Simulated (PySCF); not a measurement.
# CH₈OSi₂: NMR shifts at several levels of theory, part 2 of 2

PySCF 2.14.0. Atoms count from 0.

### Step 9. Shielding tensors: KT2/pcSseg-2

Job settings and geometry (Å):

```
{"job": {"kind": "nmr", "xc": "KT2", "basis": "pcSseg-2", "pop": false}, "charge": 0, "multiplicity": 1}
C     -2.191740     0.620671     0.131581
O     -0.828542     0.615676     0.453017
Si     0.196619    -0.649599     0.086583
Si     2.312965    -0.020992     0.857205
H     -2.634730     1.566314     0.479190
H     -2.736126    -0.210121     0.618499
H     -2.361018     0.545865    -0.959055
H      0.210858    -0.905991    -1.392570
H     -0.269568    -1.916514     0.743148
H      2.283520     0.210074     2.333566
H      3.292103    -1.113252     0.558858
H      2.766182     1.229964     0.176315
```

With the program's defaults for keys left out, this is: GIAO KT2/pcSseg-2 NMR shielding, non-relativistic, gas phase.

The program printed:

```text
coarse grid: 10384 points
cycle   1  E = -703.9032069977  dE =  6.185e-02  |g| = 7.921e-01  |ddm| = 2.293e+00
cycle   2  E = -703.1545749412  dE =  7.486e-01  |g| = 2.002e+00  |ddm| = 3.080e+00
cycle   3  E = -704.0176406645  dE = -8.631e-01  |g| = 1.251e-01  |ddm| = 2.826e+00
cycle   4  E = -704.0213859749  dE = -3.745e-03  |g| = 4.616e-02  |ddm| = 1.726e-01
cycle   5  E = -704.0218881512  dE = -5.022e-04  |g| = 1.351e-02  |ddm| = 5.116e-02
cycle   6  E = -704.0219376151  dE = -4.946e-05  |g| = 3.559e-03  |ddm| = 1.357e-02
cycle   7  E = -704.0219397307  dE = -2.116e-06  |g| = 1.337e-03  |ddm| = 2.557e-03
final grid: 89248 points
cycle   8  E = -704.0578430338  dE = -2.536e-04  |g| = 1.651e-02  |ddm| = 5.599e-02
cycle   9  E = -704.0578066538  dE =  3.638e-05  |g| = 1.806e-02  |ddm| = 1.887e-02
cycle  10  E = -704.0578570551  dE = -5.040e-05  |g| = 7.841e-03  |ddm| = 1.695e-02
cycle  11  E = -704.0578684078  dE = -1.135e-05  |g| = 1.503e-03  |ddm| = 5.492e-03
cycle  12  E = -704.0578689337  dE = -5.259e-07  |g| = 1.303e-04  |ddm| = 1.032e-03
cycle  13  E = -704.0578689361  dE = -2.370e-09  |g| = 5.796e-05  |ddm| = 1.525e-04
cycle  14  E = -704.0578689372  dE = -1.141e-09  |g| = 7.833e-06  |ddm| = 6.950e-05
cycle  15  E = -704.0578689372  dE = -1.774e-11  |g| = 1.144e-06  |ddm| = 8.712e-06
converged SCF energy = -704.0578689372

GIAO shielding tensors (ppm)
atom      isotropic    diamagn.    paramagn.     s11        s22        s33       span
  0 C      122.822     236.958    -114.136     92.009     92.731    183.726     91.717
  1 O      323.690     393.441     -69.752    286.932    328.789    355.348     68.416
  2 Si     367.381     881.759    -514.378    281.420    336.872    483.852    202.431
  3 Si     464.689     882.736    -418.047    460.725    464.111    469.232      8.506
  4 H       27.307      27.741      -0.434     23.466     24.948     33.508     10.042
  5 H       27.632      28.349      -0.716     24.223     25.150     33.524      9.301
  6 H       27.635      28.886      -1.251     24.226     25.163     33.515      9.289
  7 H       25.717      29.729      -4.012     22.922     24.484     29.745      6.823
  8 H       25.713      29.330      -3.617     22.898     24.471     29.769      6.871
  9 H       27.572      28.523      -0.951     24.756     25.708     32.252      7.495
 10 H       27.783      28.120      -0.337     25.232     25.309     32.808      7.576
 11 H       27.575      28.824      -1.250     24.760     25.713     32.250      7.490
```

Wall time 38 s (1 thread of Arm Neoverse V1, shared host); peak memory 0.81 GiB.

In short: δ C0 59.5, O1 0.7, Si2 -16.4, Si3 -113.7, H7 5.46, H4 3.65 ppm (means over like atoms).

### Step 10. Nuclear shieldings: KT3/pcSseg-2

Same as in step 9 but for these lines:

```diff
@@ -1,2 +1,2 @@
-{"job": {"kind": "nmr", "xc": "KT2", "basis": "pcSseg-2", "pop": false}, "charge": 0, "multiplicity": 1}
+{"job": {"kind": "nmr", "xc": "KT3", "basis": "pcSseg-2", "pop": false}, "charge": 0, "multiplicity": 1}
 C     -2.191740     0.620671     0.131581
```

With the program's defaults for keys left out, this is: GIAO KT3/pcSseg-2 NMR shielding, non-relativistic, gas phase.

The program printed:

```text
coarse grid: 10384 points
cycle   1  E = -703.3365115697  dE =  3.818e-02  |g| = 7.913e-01  |ddm| = 2.332e+00
cycle   2  E = -702.6063479358  dE =  7.302e-01  |g| = 1.979e+00  |ddm| = 3.382e+00
cycle   3  E = -703.4524358313  dE = -8.461e-01  |g| = 1.199e-01  |ddm| = 3.118e+00
cycle   4  E = -703.4559262199  dE = -3.490e-03  |g| = 4.560e-02  |ddm| = 1.656e-01
cycle   5  E = -703.4564100769  dE = -4.839e-04  |g| = 1.593e-02  |ddm| = 4.835e-02
cycle   6  E = -703.4564736645  dE = -6.359e-05  |g| = 3.641e-03  |ddm| = 1.329e-02
cycle   7  E = -703.4564760674  dE = -2.403e-06  |g| = 1.180e-03  |ddm| = 3.126e-03
final grid: 89248 points
cycle   8  E = -703.4870021544  dE = -2.514e-04  |g| = 1.973e-02  |ddm| = 4.863e-02
cycle   9  E = -703.4868999524  dE =  1.022e-04  |g| = 2.836e-02  |ddm| = 2.522e-02
cycle  10  E = -703.4870279103  dE = -1.280e-04  |g| = 8.323e-03  |ddm| = 2.225e-02
cycle  11  E = -703.4870401978  dE = -1.229e-05  |g| = 6.129e-04  |ddm| = 5.644e-03
cycle  12  E = -703.4870403194  dE = -1.215e-07  |g| = 1.337e-04  |ddm| = 8.635e-04
cycle  13  E = -703.4870403252  dE = -5.843e-09  |g| = 3.804e-05  |ddm| = 1.587e-04
cycle  14  E = -703.4870403256  dE = -3.743e-10  |g| = 8.101e-06  |ddm| = 3.603e-05
converged SCF energy = -703.4870403256

GIAO shielding tensors (ppm)
atom      isotropic    diamagn.    paramagn.     s11        s22        s33       span
  0 C      122.534     237.054    -114.519     92.617     93.515    181.471     88.854
  1 O      320.571     394.488     -73.917    287.745    324.733    349.237     61.492
  2 Si     377.322     881.238    -503.916    298.180    349.997    483.788    185.608
  3 Si     465.144     881.959    -416.815    462.138    463.805    469.489      7.351
  4 H       27.532      27.687      -0.155     23.717     25.215     33.663      9.946
  5 H       27.838      28.282      -0.443     24.457     25.391     33.667      9.209
  6 H       27.840      28.954      -1.114     24.459     25.404     33.657      9.198
  7 H       26.144      30.311      -4.167     23.368     24.913     30.151      6.782
  8 H       26.140      29.824      -3.684     23.346     24.900     30.174      6.828
  9 H       27.874      29.003      -1.129     25.148     26.055     32.420      7.272
 10 H       28.080      28.563      -0.484     25.609     25.671     32.961      7.352
 11 H       27.877      29.357      -1.480     25.152     26.060     32.418      7.266
```

It took 36 s on 1 thread of Arm Neoverse V1, shared host; peak memory 0.81 GiB.

In short: δ C0 58.8, O1 3.2, Si2 -19.1, Si3 -106.9, H7 5.21, H4 3.62 ppm (means over like atoms).

### Step 11. Nuclear shieldings: B97-D/pcSseg-2

Same as in step 10 but for these lines:

```diff
@@ -1,2 +1,2 @@
-{"job": {"kind": "nmr", "xc": "KT3", "basis": "pcSseg-2", "pop": false}, "charge": 0, "multiplicity": 1}
+{"job": {"kind": "nmr", "xc": "B97-D", "basis": "pcSseg-2", "pop": false}, "charge": 0, "multiplicity": 1}
 C     -2.191740     0.620671     0.131581
```

Method: GIAO B97-D/pcSseg-2 NMR shielding, non-relativistic, gas phase.

The program printed:

```text
coarse grid: 10384 points
cycle   1  E = -697.0135441643  dE =  2.533e-02  |g| = 7.921e-01  |ddm| = 2.375e+00
cycle   2  E = -696.3081700443  dE =  7.054e-01  |g| = 1.977e+00  |ddm| = 2.990e+00
cycle   3  E = -697.1262270391  dE = -8.181e-01  |g| = 1.218e-01  |ddm| = 2.737e+00
cycle   4  E = -697.1298306304  dE = -3.604e-03  |g| = 4.682e-02  |ddm| = 1.599e-01
cycle   5  E = -697.1303108231  dE = -4.802e-04  |g| = 1.952e-02  |ddm| = 4.836e-02
cycle   6  E = -697.1304050303  dE = -9.421e-05  |g| = 3.561e-03  |ddm| = 1.517e-02
cycle   7  E = -697.1304072295  dE = -2.199e-06  |g| = 1.175e-03  |ddm| = 3.288e-03
final grid: 89248 points
cycle   8  E = -697.1343300469  dE = -1.128e-04  |g| = 7.308e-03  |ddm| = 3.833e-02
cycle   9  E = -697.1343301580  dE = -1.111e-07  |g| = 4.299e-03  |ddm| = 6.590e-03
cycle  10  E = -697.1343331130  dE = -2.955e-06  |g| = 2.338e-03  |ddm| = 5.480e-03
cycle  11  E = -697.1343344111  dE = -1.298e-06  |g| = 6.224e-04  |ddm| = 2.078e-03
cycle  12  E = -697.1343344816  dE = -7.053e-08  |g| = 8.708e-05  |ddm| = 3.839e-04
cycle  13  E = -697.1343344823  dE = -7.199e-10  |g| = 4.858e-05  |ddm| = 7.922e-05
cycle  14  E = -697.1343344830  dE = -6.355e-10  |g| = 3.383e-06  |ddm| = 4.362e-05
converged SCF energy = -697.1343344830

GIAO shielding tensors (ppm)
atom      isotropic    diamagn.    paramagn.     s11        s22        s33       span
  0 C      119.603     238.212    -118.608     89.319     90.555    178.935     89.616
  1 O      323.059     395.013     -71.954    288.777    326.813    353.587     64.810
  2 Si     358.589     879.845    -521.256    278.184    331.612    465.971    187.788
  3 Si     446.075     880.585    -434.510    443.222    444.025    450.977      7.756
  4 H       27.525      27.941      -0.415     23.727     25.243     33.606      9.879
  5 H       27.825      28.368      -0.543     24.446     25.389     33.639      9.193
  6 H       27.826      28.908      -1.082     24.448     25.402     33.629      9.182
  7 H       26.121      30.264      -4.144     23.348     24.898     30.116      6.768
  8 H       26.116      29.814      -3.697     23.325     24.885     30.139      6.814
  9 H       27.861      29.023      -1.162     25.181     26.090     32.311      7.130
 10 H       28.069      28.620      -0.551     25.644     25.697     32.866      7.222
 11 H       27.864      29.343      -1.479     25.185     26.096     32.310      7.124
```

It took 35 s on 1 thread of Arm Neoverse V1, shared host; peak memory 0.81 GiB.

Key values: δ C0 59.4, O1 2.1, Si2 -22.0, Si3 -109.5, H7 5.28, H4 3.67 ppm (means over like atoms).

### Step 12. NMR shieldings: B3LYP/pcSseg-2

Same as in step 11 but for these lines:

```diff
@@ -1,2 +1,2 @@
-{"job": {"kind": "nmr", "xc": "B97-D", "basis": "pcSseg-2", "pop": false}, "charge": 0, "multiplicity": 1}
+{"job": {"kind": "nmr", "xc": "B3LYP", "basis": "pcSseg-2", "pop": false}, "charge": 0, "multiplicity": 1}
 C     -2.191740     0.620671     0.131581
```

With the program's defaults for keys left out, this is: GIAO B3LYP/pcSseg-2 NMR shielding, non-relativistic, gas phase.

The program printed:

```text
coarse grid: 10384 points
cycle   1  E = -697.1797695824  dE =  1.075e-02  |g| = 7.250e-01  |ddm| = 2.335e+00
cycle   2  E = -696.9091095048  dE =  2.707e-01  |g| = 1.379e+00  |ddm| = 1.525e+00
cycle   3  E = -697.2705218660  dE = -3.614e-01  |g| = 8.402e-02  |ddm| = 1.229e+00
cycle   4  E = -697.2718366771  dE = -1.315e-03  |g| = 1.972e-02  |ddm| = 6.176e-02
cycle   5  E = -697.2718968674  dE = -6.019e-05  |g| = 8.249e-03  |ddm| = 1.787e-02
cycle   6  E = -697.2719130818  dE = -1.621e-05  |g| = 1.004e-03  |ddm| = 6.037e-03
cycle   7  E = -697.2719132747  dE = -1.930e-07  |g| = 3.438e-04  |ddm| = 8.993e-04
final grid: 89248 points
cycle   8  E = -697.2772188355  dE = -3.773e-05  |g| = 3.698e-03  |ddm| = 2.008e-02
cycle   9  E = -697.2772177268  dE =  1.109e-06  |g| = 4.279e-03  |ddm| = 3.986e-03
cycle  10  E = -697.2772215245  dE = -3.798e-06  |g| = 5.860e-04  |ddm| = 2.155e-03
cycle  11  E = -697.2772215677  dE = -4.322e-08  |g| = 2.860e-04  |ddm| = 4.837e-04
cycle  12  E = -697.2772215831  dE = -1.538e-08  |g| = 6.149e-05  |ddm| = 2.076e-04
cycle  13  E = -697.2772215838  dE = -6.821e-10  |g| = 8.587e-06  |ddm| = 4.682e-05
converged SCF energy = -697.2772215838

GIAO shielding tensors (ppm)
atom      isotropic    diamagn.    paramagn.     s11        s22        s33       span
  0 C      120.650     234.861    -114.210     90.733     91.801    179.417     88.683
  1 O      328.166     394.579     -66.414    293.325    331.214    359.959     66.634
  2 Si     346.545     878.279    -531.735    265.677    319.913    454.043    188.365
  3 Si     435.682     879.171    -443.489    432.785    433.435    440.826      8.041
  4 H       27.563      28.158      -0.595     23.679     25.342     33.668      9.989
  5 H       27.904      28.413      -0.509     24.474     25.544     33.694      9.220
  6 H       27.906      28.778      -0.872     24.476     25.557     33.684      9.208
  7 H       26.216      29.942      -3.725     23.408     25.011     30.230      6.822
  8 H       26.212      29.549      -3.337     23.387     24.998     30.253      6.866
  9 H       27.847      28.832      -0.985     25.108     26.047     32.387      7.279
 10 H       28.065      28.469      -0.405     25.581     25.646     32.968      7.387
 11 H       27.850      29.114      -1.265     25.112     26.052     32.385      7.273
```

Run time: 25 s. Hardware: 1 thread of Arm Neoverse V1, shared host; peak memory 1 GiB.

This run: δ C0 58.5, O1 -2.3, Si2 -21.9, Si3 -111.1, H7 5.17, H4 3.60 ppm (means over like atoms).

### Step 13. Comparing the runs: NMR shifts

Shifts (ppm), means over like atoms, with basis size and wall time:

| run | C0 | H7 | H9 | H4 | O1 | Si2 | Si3 | functions | time |
| --- | --- | --- | --- | --- | --- | --- | --- | --- | --- |
| HF/pcSseg-2 | 52.0 | 4.66 | 3.36 | 3.32 | -30.1 | -24.8 | -95.5 | 270 | 15 s |
| LDA/pcSseg-2 | 60.7 | 5.78 | 3.71 | 3.71 | 3.8 | -13.7 | -126.2 | 270 | 29 s |
| PBE/pcSseg-2 | 60.2 | 5.51 | 3.57 | 3.67 | 4.5 | -18.6 | -117.1 | 270 | 38 s |
| BLYP/pcSseg-2 | 60.4 | 5.36 | 3.50 | 3.72 | 8.1 | -22.9 | -115.6 | 270 | 35 s |
| BP86/pcSseg-2 | 60.2 | 5.49 | 3.57 | 3.67 | 2.4 | -18.9 | -115.5 | 270 | 38 s |
| OPBE/pcSseg-2 | 58.8 | 5.42 | 3.54 | 3.58 | 1.5 | -16.6 | -109.1 | 270 | 40 s |
| KT2/pcSseg-2 | 59.5 | 5.46 | 3.53 | 3.65 | 0.7 | -16.4 | -113.7 | 270 | 38 s |
| KT3/pcSseg-2 | 58.8 | 5.21 | 3.41 | 3.62 | 3.2 | -19.1 | -106.9 | 270 | 36 s |
| B97-D/pcSseg-2 | 59.4 | 5.28 | 3.46 | 3.67 | 2.1 | -22.0 | -109.5 | 270 | 35 s |
| B3LYP/pcSseg-2 | 58.5 | 5.17 | 3.47 | 3.60 | -2.3 | -21.9 | -111.1 | 270 | 25 s |

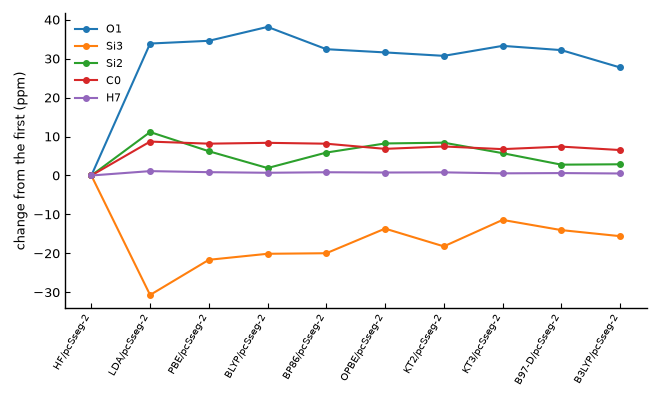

How five of the tabulated atoms move from run to run.

### Step 14. What came out

This closing draws on all 2 parts.

| quantity | value |
| --- | --- |
| point group | Cs |
| rotational constants (main isotopes) | 12.59, 1.86, 1.70 GHz |
| 13C shifts against TMS (HF/pcSseg-2) | 52.0 ppm |
| 1H shifts against TMS (HF/pcSseg-2, means over atoms taken as alike) | 4.66, 3.36, 3.32 ppm |
| 17O shifts against H2O (HF/pcSseg-2) | -30.1 ppm |
| 29Si shifts against TMS (HF/pcSseg-2) | -24.8, -95.5 ppm |
| range of the shift of O1 | -30.1 to 8.1 ppm |

**Reading.** Single values in the summary come from the first run of each kind that ended normally (HF/pcSseg-2), which need not be the best level. Over 5 steps the energy fell by 0.212 eV; of the close pairs, Si3–H10 changed most, 1.439 to 1.497 Å. At HF/pcSseg-2: The largest span, 149 ppm, is at Si2, where the paramagnetic term is -468 ppm. Across the 10 runs the shift of O1 moves most, between -30.1 (HF/pcSseg-2) and 8.1 ppm (BLYP/pcSseg-2).
